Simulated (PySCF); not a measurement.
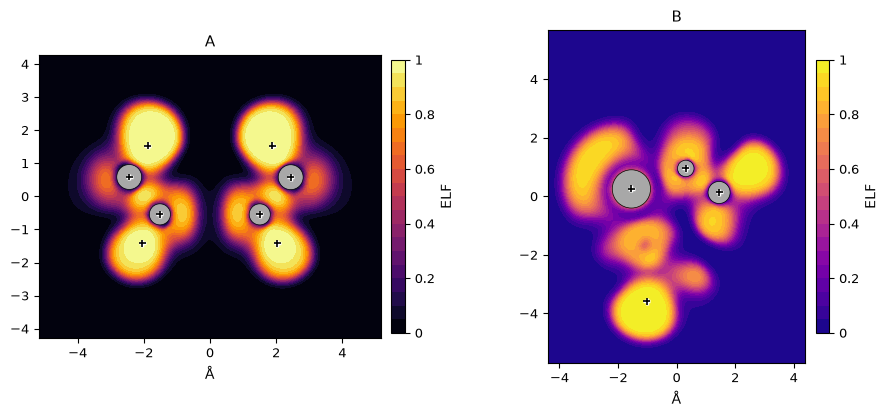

The ELF of 2 systems, each on a plane through atoms (crosses mark nuclei in the plane; grey discs cover the cores).

These are results of PBE0/def2-SVPD, SCF density, gas phase, scalar-relativistic core potentials on the heavy atoms in PySCF, not measurements.

System 1: C₂H₁₂In₂N₂, the plane of atoms C5, N4 and H11. Geometry: PBE0-D3(BJ)/def2-SVP; core potentials replace the inner electrons of In.

```xyz
18

In    1.1237    1.0871    0.7577
H     1.0083    2.0305    2.2031
H     2.4110    0.9435   -0.3865
N    -0.7837    1.3267   -0.3849
C    -0.6630    1.6233   -1.8105
In   -1.5902   -0.6853    0.1589
H    -1.5682   -1.6574   -1.2706
H    -2.8214   -0.4856    1.3572
N     0.3681   -0.9686    1.2000
C     1.1954   -2.0890    0.7563
H    -1.3486    2.0506    0.0601
H    -0.1618    2.5888   -2.0010
H    -1.6417    1.6507   -2.3211
H    -0.0623    0.8447   -2.3050
H     0.2026   -1.0566    2.2033
H     1.3854   -2.0085   -0.3250
H     0.7108   -3.0661    0.9285
H     2.1793   -2.1120    1.2572
```

System 2: C₃H₉O₃Sb, the plane of atoms Sb1, O12 and C13. Geometry: PBE0-D3(BJ)/def2-SVP; core potentials replace the inner electrons of Sb.

```xyz
16

Sb    0.1116    0.1829    1.9991
O     1.7478    0.3712    0.8923
C     2.0105   -0.4196   -0.2367
H     3.1013   -0.4600   -0.3920
H     1.5550    0.0061   -1.1509
H     1.6407   -1.4537   -0.1242
O    -1.0385    1.4179    0.9573
C    -0.6944    1.9220   -0.3060
H    -1.2165    2.8815   -0.4568
H    -1.0041    1.2379   -1.1185
H     0.3900    2.1015   -0.4077
O    -0.5397   -1.5066    1.1891
C    -1.3512   -1.5564    0.0458
H    -1.9051   -2.5099    0.0483
H    -0.7549   -1.5154   -0.8854
H    -2.0869   -0.7333    0.0128
```

### Which map belongs to which system?

Panel A is system 1, C₂H₁₂In₂N₂: the plane holds N, C and H. C–N (1.46 Å): the ELF peaks at about 0.95 between the atoms; localised, covalent bonding. Panel B is system 2, C₃H₉O₃Sb: the plane holds Sb, H, O and C. C–O (1.40 Å): the ELF peaks at about 0.90 between the atoms, as expected for a polar covalent bond.

Of two timed runs behind this (TDDFT PBE0/def2-SVPD; inputs of 16 to 18 atoms), the shorter took 78 s of wall time and the longer 3.6 min, on one thread of Arm Neoverse V1 or Arm Neoverse V2. The hosts were shared with other jobs.
